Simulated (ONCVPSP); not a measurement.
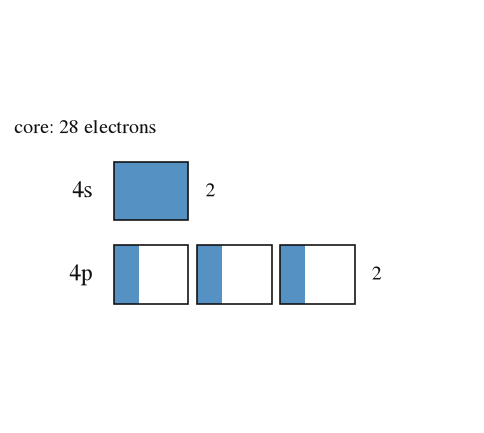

*The valence shells of the reference configuration: a box for each of the 2l + 1 orbitals, shaded by the share of the shell that is filled, with the electron count at the right. The shells are those of the unaltered input.*

Run report: Ge, pseudopotential generation

System: germanium (Ge, Z = 32), core [Ar] 3d10, reference valence 4s2 4p2, valence charge 4. (This line and the method describe the unaltered input from which the odd one was made.)
Method: ONCV potential, LDA (Perdew-Wang 92), scalar-relativistic, made with ONCVPSP 4.0.1.

## Input file
```
# ATOM AND REFERENCE CONFIGURATION
# atsym  z   nc   nv     iexc    psfile
  Ge 32.00    6    2  -001012      upf
#
#   n    l    f
    1    0    2.00
    2    0    2.00
    2    1    6.00
    3    0    2.00
    3    1    6.00
    3    2   10.00
    4    0    2.00
    4    1    2.00
#
# PSEUDOPOTENTIAL AND OPTIMIZATION
# lmax
    1
#
#   l,   rc,      ep,       ncon, nbas, qcut
    0    1.45    0.00    4    8    3.60
    1    2.20    0.00    4    5    3.40
#
# LOCAL POTENTIAL
# lloc, lpopt,  rc(5),   dvloc0
    4    5    1.40    3.00
#
# VANDERBILT-KLEINMAN-BYLANDER PROJECTORs
# l, nproj, debl
    0    3    3.10
    1    2    3.50
#
# MODEL CORE CHARGE
# icmod, fcfact, rcfact
    1    0.35    0.00
#
# LOG DERIVATIVE ANALYSIS
# epsh1, epsh2, depsh
   -2.00    5.00    0.02
#
# OUTPUT GRID
# rlmax, drl
    6.00    0.01
#
# TEST CONFIGURATIONS
# ncnf
    4
# nvcnf
#   n    l    f
    2
    4    0    2.00
    4    1    1.00
#
    2
    4    0    2.00
    4    1    0.00
#
    2
    4    0    1.00
    4    1    0.00
#
    2
    4    0    2.00
    4    1    1.50
#
```

Run as:
```bash
oncvpsp.x < Ge.dat > Ge.out
```

## Output (extracts)
```
ONCVPSP  (Optimized Norm-Conservinng Vanderbilt PSeudopotential)
scalar-relativistic version 4.0.1

ONCVPSP  (Optimized Norm-Conservinng Vanderbilt PSeudopotential)
scalar-relativistic version 4.0.1 03/01/2019

While it is not required under the terms of the GNU GPL, it is
suggested that you cite D. R. Hamann, Phys. Rev. B 88, 085117 (2013)
in any publication utilizing these pseudopotentials.

test_data: must have ncon+3 <= nbas <= ncon+5, l=   1
 for nproj=2
ERROR: test_data found   1 ERROR; stopping
```

## What the run reported

```tsv
quantity	value
outcome	refused by the program
hardware	1 CPU thread, shared host
```

## What went wrong

The input is odd on purpose: nbas of l = 1 set to 5. The generator stopped with the message “test_data: must have ncon+3 <= nbas <= ncon+5, l= 1”. In words: the input breaks a rule of the program on the basis size: nbas must lie between ncon + 3 and ncon + 5.

Cost: the ONCVPSP run behind this lasted 0.01 s of wall time on one thread (processor not recorded).
